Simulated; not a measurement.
## Molecular dynamics of CH₇Al (part 1 of 4)

The run: molecular dynamics of CH₇Al. Method and program: RKS PBE0/cc-pVDZ.

It belongs to a series of runs on one base structure; here: dynamics from the highest image of the converged band.

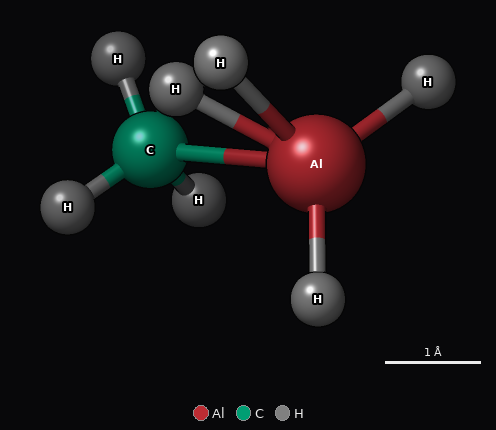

Figure 1. The starting structure (ball-and-stick view, seen at a tilt). Sticks mark near contacts.

**Input file**
```yaml
crystal:
  periodic: [false, false, false]
  atoms:
    - { symbol: Al, position_ang: [-0.050515, -0.282623, 0.069801] }
    - { symbol: C, position_ang: [-0.024779, -0.067593, 2.222216] }
    - { symbol: H, position_ang: [-0.993516, -0.148042, 2.736888] }
    - { symbol: H, position_ang: [0.765211, -0.511911, 2.847563] }
    - { symbol: H, position_ang: [0.218906, 1.008036, 2.146324] }
    - { symbol: H, position_ang: [1.407179, -0.051046, -0.508247] }
    - { symbol: H, position_ang: [-1.463769, 0.177157, -0.481193] }
    - { symbol: H, position_ang: [-0.17458, -1.963778, 0.559596] }
    - { symbol: H, position_ang: [-0.112338, -1.3039, 1.392753] }
basis:
  gaussian: { orbitals: cc-pVDZ }
hamiltonian:
  xc: pbe0
md:
  timestep: 0.5
  n_steps: 200
  ensemble: nve
  temperature: 100.0
  initial_velocities: maxwell_boltzmann
  seed: 6930
```

Machine: 1 thread of Intel Xeon (Granite Rapids), 32 GiB of memory available, shared host.

Command:
```bash
dft run input.yaml --threads 1 --pin off --max-ram 2048MiB --backend cpu --events-out ev --progress --plain --runs-dir out
```

**What the program printed**
```
Engine: dft, x86_64-unknown-linux-gnu
Functional definition: PBE0
  parameter a = 0.25
  parameter kappa = 0.804
  parameter beta = 0.06672455060314922
  exchange = (1 - a)*pbe_x(kappa = kappa, mu = beta*pi^2/3) + a*exact_x
  correlation = pbe_c(beta = beta)
728 factors; integrals over basis functions are off by at most 4.3e-4 eV
mean field evaluation 1: about -7737.0974 eV, gradient 4.0e1 eV
mean field evaluation 2: about -7734.6516 eV, gradient 4.7e1 eV
mean field evaluation 4: about -7741.0665 eV, gradient 5.9e-1 eV
mean field evaluation 8: about -7741.0625 eV, gradient 3.9e-3 eV
mean field -7741.06249948 eV, -284.4787997752 hartree, gradient 6.4e-5 eV, S^2 0.000000; 0 other end points of the search recorded, 0 dependent functions left out
the calculation of the forces begins
reference -7741.06253156 eV, -284.4788009542 hartree; 13, 13 occupied and 54, 54 virtual orbitals, 728 factors
md step     0: t =     0.00 fs  T =   100.0 K  F+E_penalty+E_count = -7741.06249948 eV  E_kin = 0.090482 eV  conserved = -7740.97201748 eV  (20 SCF iters)
these checks for a lower state are left out or cut short: starts, cluster_reference, orbital_swaps, neighbouring_geometries, increment
728 factors; integrals over basis functions are off by at most 4.3e-4 eV
mean field evaluation 16: about -7741.0597 eV, gradient 8.7e-6 eV
mean field -7741.05966682 eV, -284.4786956769 hartree, gradient 2.1e-5 eV, S^2 0.000000; 0 other end points of the search recorded, 0 dependent functions left out
the calculation of the forces begins
reference -7741.05969888 eV, -284.4786968553 hartree; 13, 13 occupied and 54, 54 virtual orbitals, 728 factors
md step     1: t =     0.50 fs  T =    96.9 K  F+E_penalty+E_count = -7741.05966682 eV  E_kin = 0.087688 eV  conserved = -7740.97197843 eV  (22 SCF iters)
[... from here on the SCF iterations and repeated set-up lines of each step are left out, up to the last step ...]
md step     2: t =     1.00 fs  T =    88.6 K  F+E_penalty+E_count = -7741.05207179 eV  E_kin = 0.080210 eV  conserved = -7740.97186145 eV  (22 SCF iters)
md step     3: t =     1.50 fs  T =    77.2 K  F+E_penalty+E_count = -7741.04156653 eV  E_kin = 0.069869 eV  conserved = -7740.97169734 eV  (22 SCF iters)
md step     4: t =     2.00 fs  T =    65.4 K  F+E_penalty+E_count = -7741.03072510 eV  E_kin = 0.059188 eV  conserved = -7740.97153666 eV  (20 SCF iters)
md step     5: t =     2.50 fs  T =    56.0 K  F+E_penalty+E_count = -7741.02205821 eV  E_kin = 0.050628 eV  conserved = -7740.97143053 eV  (20 SCF iters)
md step     6: t =     3.00 fs  T =    50.6 K  F+E_penalty+E_count = -7741.01722737 eV  E_kin = 0.045820 eV  conserved = -7740.97140775 eV  (20 SCF iters)
md step     7: t =     3.50 fs  T =    49.9 K  F+E_penalty+E_count = -7741.01660100 eV  E_kin = 0.045139 eV  conserved = -7740.97146223 eV  (20 SCF iters)
md step     8: t =     4.00 fs  T =    52.8 K  F+E_penalty+E_count = -7741.01934754 eV  E_kin = 0.047791 eV  conserved = -7740.97155697 eV  (20 SCF iters)
md step     9: t =     4.50 fs  T =    57.9 K  F+E_penalty+E_count = -7741.02399552 eV  E_kin = 0.052351 eV  conserved = -7740.97164450 eV  (22 SCF iters)
md step    10: t =     5.00 fs  T =    63.5 K  F+E_penalty+E_count = -7741.02916364 eV  E_kin = 0.057475 eV  conserved = -7740.97168845 eV  (22 SCF iters)
md step    11: t =     5.50 fs  T =    69.0 K  F+E_penalty+E_count = -7741.03413214 eV  E_kin = 0.062456 eV  conserved = -7740.97167577 eV  (22 SCF iters)
md step    12: t =     6.00 fs  T =    74.5 K  F+E_penalty+E_count = -7741.03906254 eV  E_kin = 0.067446 eV  conserved = -7740.97161630 eV  (22 SCF iters)
md step    13: t =     6.50 fs  T =    81.0 K  F+E_penalty+E_count = -7741.04486171 eV  E_kin = 0.073327 eV  conserved = -7740.97153431 eV  (22 SCF iters)
md step    14: t =     7.00 fs  T =    89.9 K  F+E_penalty+E_count = -7741.05281510 eV  E_kin = 0.081358 eV  conserved = -7740.97145727 eV  (22 SCF iters)
md step    15: t =     7.50 fs  T =   102.5 K  F+E_penalty+E_count = -7741.06415348 eV  E_kin = 0.092745 eV  conserved = -7740.97140872 eV  (22 SCF iters)
md step    16: t =     8.00 fs  T =   119.7 K  F+E_penalty+E_count = -7741.07968141 eV  E_kin = 0.108279 eV  conserved = -7740.97140287 eV  (22 SCF iters)
md step    17: t =     8.50 fs  T =   141.6 K  F+E_penalty+E_count = -7741.09954870 eV  E_kin = 0.128106 eV  conserved = -7740.97144309 eV  (22 SCF iters)
md step    18: t =     9.00 fs  T =   167.6 K  F+E_penalty+E_count = -7741.12319673 eV  E_kin = 0.151675 eV  conserved = -7740.97152198 eV  (22 SCF iters)
md step    19: t =     9.50 fs  T =   196.6 K  F+E_penalty+E_count = -7741.14948199 eV  E_kin = 0.177860 eV  conserved = -7740.97162210 eV  (22 SCF iters)
md step    20: t =    10.00 fs  T =   226.8 K  F+E_penalty+E_count = -7741.17696030 eV  E_kin = 0.205242 eV  conserved = -7740.97171842 eV  (22 SCF iters)
md step    21: t =    10.50 fs  T =   257.0 K  F+E_penalty+E_count = -7741.20429165 eV  E_kin = 0.232510 eV  conserved = -7740.97178183 eV  (22 SCF iters)
md step    22: t =    11.00 fs  T =   286.1 K  F+E_penalty+E_count = -7741.23069726 eV  E_kin = 0.258911 eV  conserved = -7740.97178639 eV  (22 SCF iters)
md step    23: t =    11.50 fs  T =   314.6 K  F+E_penalty+E_count = -7741.25635491 eV  E_kin = 0.284636 eV  conserved = -7740.97171869 eV  (22 SCF iters)
md step    24: t =    12.00 fs  T =   343.7 K  F+E_penalty+E_count = -7741.28258260 eV  E_kin = 0.310995 eV  conserved = -7740.97158804 eV  (22 SCF iters)
md step    25: t =    12.50 fs  T =   376.0 K  F+E_penalty+E_count = -7741.31165809 eV  E_kin = 0.340226 eV  conserved = -7740.97143207 eV  (22 SCF iters)
md step    26: t =    13.00 fs  T =   414.3 K  F+E_penalty+E_count = -7741.34620038 eV  E_kin = 0.374889 eV  conserved = -7740.97131132 eV  (21 SCF iters)
md step    27: t =    13.50 fs  T =   460.8 K  F+E_penalty+E_count = -7741.38821466 eV  E_kin = 0.416926 eV  conserved = -7740.97128877 eV  (21 SCF iters)
md step    28: t =    14.00 fs  T =   515.8 K  F+E_penalty+E_count = -7741.43812494 eV  E_kin = 0.466725 eV  conserved = -7740.97139956 eV  (21 SCF iters)
md step    29: t =    14.50 fs  T =   577.6 K  F+E_penalty+E_count = -7741.49425286 eV  E_kin = 0.522626 eV  conserved = -7740.97162713 eV  (22 SCF iters)
md step    30: t =    15.00 fs  T =   642.3 K  F+E_penalty+E_count = -7741.55309032 eV  E_kin = 0.581186 eV  conserved = -7740.97190449 eV  (21 SCF iters)
md step    31: t =    15.50 fs  T =   705.3 K  F+E_penalty+E_count = -7741.61033912 eV  E_kin = 0.638196 eV  conserved = -7740.97214352 eV  (22 SCF iters)
md step    32: t =    16.00 fs  T =   762.6 K  F+E_penalty+E_count = -7741.66227085 eV  E_kin = 0.689995 eV  conserved = -7740.97227595 eV  (22 SCF iters)
md step    33: t =    16.50 fs  T =   811.8 K  F+E_penalty+E_count = -7741.70679309 eV  E_kin = 0.734513 eV  conserved = -7740.97228000 eV  (22 SCF iters)
md step    34: t =    17.00 fs  T =   852.8 K  F+E_penalty+E_count = -7741.74380740 eV  E_kin = 0.771625 eV  conserved = -7740.97218196 eV  (22 SCF iters)
md step    35: t =    17.50 fs  T =   887.2 K  F+E_penalty+E_count = -7741.77482166 eV  E_kin = 0.802784 eV  conserved = -7740.97203782 eV  (22 SCF iters)
md step    36: t =    18.00 fs  T =   917.5 K  F+E_penalty+E_count = -7741.80208586 eV  E_kin = 0.830177 eV  conserved = -7740.97190910 eV  (22 SCF iters)
md step    37: t =    18.50 fs  T =   945.8 K  F+E_penalty+E_count = -7741.82762913 eV  E_kin = 0.855788 eV  conserved = -7740.97184148 eV  (22 SCF iters)
md step    38: t =    19.00 fs  T =   973.3 K  F+E_penalty+E_count = -7741.85253568 eV  E_kin = 0.880684 eV  conserved = -7740.97185133 eV  (22 SCF iters)
md step    39: t =    19.50 fs  T =   999.9 K  F+E_penalty+E_count = -7741.87668290 eV  E_kin = 0.904762 eV  conserved = -7740.97192124 eV  (22 SCF iters)
md step    40: t =    20.00 fs  T =  1024.5 K  F+E_penalty+E_count = -7741.89901465 eV  E_kin = 0.927008 eV  conserved = -7740.97200650 eV  (22 SCF iters)
md step    41: t =    20.50 fs  T =  1045.7 K  F+E_penalty+E_count = -7741.91822869 eV  E_kin = 0.946172 eV  conserved = -7740.97205716 eV  (22 SCF iters)
md step    42: t =    21.00 fs  T =  1062.6 K  F+E_penalty+E_count = -7741.93352922 eV  E_kin = 0.961480 eV  conserved = -7740.97204919 eV  (22 SCF iters)
md step    43: t =    21.50 fs  T =  1075.3 K  F+E_penalty+E_count = -7741.94498483 eV  E_kin = 0.972983 eV  conserved = -7740.97200138 eV  (22 SCF iters)
md step    44: t =    22.00 fs  T =  1084.5 K  F+E_penalty+E_count = -7741.95325351 eV  E_kin = 0.981296 eV  conserved = -7740.97195723 eV  (22 SCF iters)
md step    45: t =    22.50 fs  T =  1090.8 K  F+E_penalty+E_count = -7741.95895754 eV  E_kin = 0.987018 eV  conserved = -7740.97193986 eV  (22 SCF iters)
md step    46: t =    23.00 fs  T =  1094.6 K  F+E_penalty+E_count = -7741.96234947 eV  E_kin = 0.990419 eV  conserved = -7740.97193006 eV  (22 SCF iters)
md step    47: t =    23.50 fs  T =  1096.0 K  F+E_penalty+E_count = -7741.96358766 eV  E_kin = 0.991696 eV  conserved = -7740.97189215 eV  (22 SCF iters)
md step    48: t =    24.00 fs  T =  1095.7 K  F+E_penalty+E_count = -7741.96323927 eV  E_kin = 0.991418 eV  conserved = -7740.97182133 eV  (21 SCF iters)
md step    49: t =    24.50 fs  T =  1094.8 K  F+E_penalty+E_count = -7741.96235453 eV  E_kin = 0.990601 eV  conserved = -7740.97175371 eV  (21 SCF iters)
md step    50: t =    25.00 fs  T =  1094.4 K  F+E_penalty+E_count = -7741.96193406 eV  E_kin = 0.990196 eV  conserved = -7740.97173770 eV  (21 SCF iters)
md step    51: t =    25.50 fs  T =  1094.6 K  F+E_penalty+E_count = -7741.96219608 eV  E_kin = 0.990398 eV  conserved = -7740.97179800 eV  (21 SCF iters)
md step    52: t =    26.00 fs  T =  1094.4 K  F+E_penalty+E_count = -7741.96218154 eV  E_kin = 0.990260 eV  conserved = -7740.97192159 eV  (22 SCF iters)
md step    53: t =    26.50 fs  T =  1091.8 K  F+E_penalty+E_count = -7741.95993094 eV  E_kin = 0.987865 eV  conserved = -7740.97206628 eV  (22 SCF iters)
md step    54: t =    27.00 fs  T =  1084.1 K  F+E_penalty+E_count = -7741.95312725 eV  E_kin = 0.980949 eV  conserved = -7740.97217819 eV  (22 SCF iters)
md step    55: t =    27.50 fs  T =  1069.5 K  F+E_penalty+E_count = -7741.93995349 eV  E_kin = 0.967748 eV  conserved = -7740.97220528 eV  (22 SCF iters)
md step    56: t =    28.00 fs  T =  1047.5 K  F+E_penalty+E_count = -7741.91991972 eV  E_kin = 0.947805 eV  conserved = -7740.97211513 eV  (22 SCF iters)
md step    57: t =    28.50 fs  T =  1019.5 K  F+E_penalty+E_count = -7741.89437105 eV  E_kin = 0.922455 eV  conserved = -7740.97191599 eV  (22 SCF iters)
md step    58: t =    29.00 fs  T =   988.8 K  F+E_penalty+E_count = -7741.86633707 eV  E_kin = 0.894665 eV  conserved = -7740.97167191 eV  (22 SCF iters)
md step    59: t =    29.50 fs  T =   959.4 K  F+E_penalty+E_count = -7741.83952620 eV  E_kin = 0.868042 eV  conserved = -7740.97148446 eV  (22 SCF iters)
md step    60: t =    30.00 fs  T =   934.3 K  F+E_penalty+E_count = -7741.81679148 eV  E_kin = 0.845360 eV  conserved = -7740.97143131 eV  (21 SCF iters)
md step    61: t =    30.50 fs  T =   914.5 K  F+E_penalty+E_count = -7741.79896679 eV  E_kin = 0.827454 eV  conserved = -7740.97151275 eV  (22 SCF iters)
md step    62: t =    31.00 fs  T =   898.7 K  F+E_penalty+E_count = -7741.78486095 eV  E_kin = 0.813204 eV  conserved = -7740.97165658 eV  (22 SCF iters)
md step    63: t =    31.50 fs  T =   884.8 K  F+E_penalty+E_count = -7741.77233673 eV  E_kin = 0.800561 eV  conserved = -7740.97177569 eV  (22 SCF iters)
md step    64: t =    32.00 fs  T =   870.7 K  F+E_penalty+E_count = -7741.75963318 eV  E_kin = 0.787812 eV  conserved = -7740.97182079 eV  (22 SCF iters)
md step    65: t =    32.50 fs  T =   855.8 K  F+E_penalty+E_count = -7741.74614262 eV  E_kin = 0.774353 eV  conserved = -7740.97178997 eV  (22 SCF iters)
md step    66: t =    33.00 fs  T =   840.8 K  F+E_penalty+E_count = -7741.73245101 eV  E_kin = 0.760740 eV  conserved = -7740.97171150 eV  (22 SCF iters)
md step    67: t =    33.50 fs  T =   827.0 K  F+E_penalty+E_count = -7741.71988158 eV  E_kin = 0.748257 eV  conserved = -7740.97162498 eV  (22 SCF iters)
md step    68: t =    34.00 fs  T =   815.9 K  F+E_penalty+E_count = -7741.70984304 eV  E_kin = 0.738274 eV  conserved = -7740.97156949 eV  (22 SCF iters)
md step    69: t =    34.50 fs  T =   808.6 K  F+E_penalty+E_count = -7741.70319968 eV  E_kin = 0.731628 eV  conserved = -7740.97157161 eV  (20 SCF iters)
md step    70: t =    35.00 fs  T =   804.8 K  F+E_penalty+E_count = -7741.69986883 eV  E_kin = 0.728238 eV  conserved = -7740.97163052 eV  (20 SCF iters)
md step    71: t =    35.50 fs  T =   803.6 K  F+E_penalty+E_count = -7741.69886340 eV  E_kin = 0.727152 eV  conserved = -7740.97171188 eV  (20 SCF iters)
md step    72: t =    36.00 fs  T =   803.6 K  F+E_penalty+E_count = -7741.69883651 eV  E_kin = 0.727069 eV  conserved = -7740.97176781 eV  (20 SCF iters)
md step    73: t =    36.50 fs  T =   803.5 K  F+E_penalty+E_count = -7741.69881014 eV  E_kin = 0.727035 eV  conserved = -7740.97177504 eV  (20 SCF iters)
md step    74: t =    37.00 fs  T =   803.2 K  F+E_penalty+E_count = -7741.69852108 eV  E_kin = 0.726763 eV  conserved = -7740.97175788 eV  (22 SCF iters)
md step    75: t =    37.50 fs  T =   802.7 K  F+E_penalty+E_count = -7741.69809268 eV  E_kin = 0.726334 eV  conserved = -7740.97175833 eV  (22 SCF iters)
md step    76: t =    38.00 fs  T =   802.0 K  F+E_penalty+E_count = -7741.69745257 eV  E_kin = 0.725667 eV  conserved = -7740.97178522 eV  (22 SCF iters)
md step    77: t =    38.50 fs  T =   800.6 K  F+E_penalty+E_count = -7741.69622785 eV  E_kin = 0.724429 eV  conserved = -7740.97179920 eV  (22 SCF iters)
md step    78: t =    39.00 fs  T =   798.6 K  F+E_penalty+E_count = -7741.69431592 eV  E_kin = 0.722562 eV  conserved = -7740.97175350 eV  (22 SCF iters)
md step    79: t =    39.50 fs  T =   796.7 K  F+E_penalty+E_count = -7741.69254727 eV  E_kin = 0.720904 eV  conserved = -7740.97164287 eV  (19 SCF iters)
md step    80: t =    40.00 fs  T =   797.1 K  F+E_penalty+E_count = -7741.69274475 eV  E_kin = 0.721234 eV  conserved = -7740.97151055 eV  (22 SCF iters)
md step    81: t =    40.50 fs  T =   802.0 K  F+E_penalty+E_count = -7741.69704911 eV  E_kin = 0.725628 eV  conserved = -7740.97142068 eV  (19 SCF iters)
md step    82: t =    41.00 fs  T =   812.9 K  F+E_penalty+E_count = -7741.70691261 eV  E_kin = 0.735488 eV  conserved = -7740.97142429 eV  (19 SCF iters)
md step    83: t =    41.50 fs  T =   829.7 K  F+E_penalty+E_count = -7741.72229089 eV  E_kin = 0.750754 eV  conserved = -7740.97153661 eV  (20 SCF iters)
md step    84: t =    42.00 fs  T =   850.6 K  F+E_penalty+E_count = -7741.74139915 eV  E_kin = 0.769669 eV  conserved = -7740.97172975 eV  (20 SCF iters)
md step    85: t =    42.50 fs  T =   872.2 K  F+E_penalty+E_count = -7741.76116351 eV  E_kin = 0.789226 eV  conserved = -7740.97193745 eV  (22 SCF iters)
md step    86: t =    43.00 fs  T =   891.0 K  F+E_penalty+E_count = -7741.77827513 eV  E_kin = 0.806198 eV  conserved = -7740.97207665 eV  (22 SCF iters)
md step    87: t =    43.50 fs  T =   904.5 K  F+E_penalty+E_count = -7741.79049325 eV  E_kin = 0.818408 eV  conserved = -7740.97208525 eV  (22 SCF iters)
md step    88: t =    44.00 fs  T =   912.5 K  F+E_penalty+E_count = -7741.79759244 eV  E_kin = 0.825627 eV  conserved = -7740.97196523 eV  (22 SCF iters)
md step    89: t =    44.50 fs  T =   916.8 K  F+E_penalty+E_count = -7741.80131675 eV  E_kin = 0.829521 eV  conserved = -7740.97179593 eV  (22 SCF iters)
md step    90: t =    45.00 fs  T =   920.1 K  F+E_penalty+E_count = -7741.80417923 eV  E_kin = 0.832490 eV  conserved = -7740.97168883 eV  (22 SCF iters)
md step    91: t =    45.50 fs  T =   924.0 K  F+E_penalty+E_count = -7741.80780097 eV  E_kin = 0.836094 eV  conserved = -7740.97170729 eV  (22 SCF iters)
md step    92: t =    46.00 fs  T =   928.5 K  F+E_penalty+E_count = -7741.81196422 eV  E_kin = 0.840141 eV  conserved = -7740.97182285 eV  (22 SCF iters)
md step    93: t =    46.50 fs  T =   931.8 K  F+E_penalty+E_count = -7741.81501560 eV  E_kin = 0.843068 eV  conserved = -7740.97194768 eV  (22 SCF iters)
md step    94: t =    47.00 fs  T =   931.9 K  F+E_penalty+E_count = -7741.81516117 eV  E_kin = 0.843158 eV  conserved = -7740.97200324 eV  (22 SCF iters)
md step    95: t =    47.50 fs  T =   928.0 K  F+E_penalty+E_count = -7741.81164475 eV  E_kin = 0.839680 eV  conserved = -7740.97196449 eV  (22 SCF iters)
md step    96: t =    48.00 fs  T =   920.9 K  F+E_penalty+E_count = -7741.80513734 eV  E_kin = 0.833279 eV  conserved = -7740.97185862 eV  (21 SCF iters)
md step    97: t =    48.50 fs  T =   912.4 K  F+E_penalty+E_count = -7741.79732531 eV  E_kin = 0.825587 eV  conserved = -7740.97173860 eV  (21 SCF iters)
md step    98: t =    49.00 fs  T =   904.5 K  F+E_penalty+E_count = -7741.79008939 eV  E_kin = 0.818435 eV  conserved = -7740.97165389 eV  (21 SCF iters)
md step    99: t =    49.50 fs  T =   898.6 K  F+E_penalty+E_count = -7741.78473587 eV  E_kin = 0.813107 eV  conserved = -7740.97162859 eV  (21 SCF iters)
md step   100: t =    50.00 fs  T =   895.2 K  F+E_penalty+E_count = -7741.78162650 eV  E_kin = 0.809974 eV  conserved = -7740.97165222 eV  (21 SCF iters)
md step   101: t =    50.50 fs  T =   893.7 K  F+E_penalty+E_count = -7741.78035245 eV  E_kin = 0.808666 eV  conserved = -7740.97168610 eV  (22 SCF iters)
md step   102: t =    51.00 fs  T =   893.7 K  F+E_penalty+E_count = -7741.78033291 eV  E_kin = 0.808644 eV  conserved = -7740.97168914 eV  (21 SCF iters)
md step   103: t =    51.50 fs  T =   895.0 K  F+E_penalty+E_count = -7741.78143043 eV  E_kin = 0.809777 eV  conserved = -7740.97165387 eV  (21 SCF iters)
md step   104: t =    52.00 fs  T =   897.9 K  F+E_penalty+E_count = -7741.78405151 eV  E_kin = 0.812428 eV  conserved = -7740.97162385 eV  (22 SCF iters)
md step   105: t =    52.50 fs  T =   902.8 K  F+E_penalty+E_count = -7741.78850558 eV  E_kin = 0.816843 eV  conserved = -7740.97166255 eV  (22 SCF iters)
md step   106: t =    53.00 fs  T =   908.8 K  F+E_penalty+E_count = -7741.79409349 eV  E_kin = 0.822303 eV  conserved = -7740.97179002 eV  (22 SCF iters)
```

The PBE0/cc-pVDZ dynamics run behind this (9 atoms in its input) took 3.4 min of wall time on one thread of Intel Xeon 6975P-C (Granite Rapids). The machine was shared with other jobs. The program was a development build.
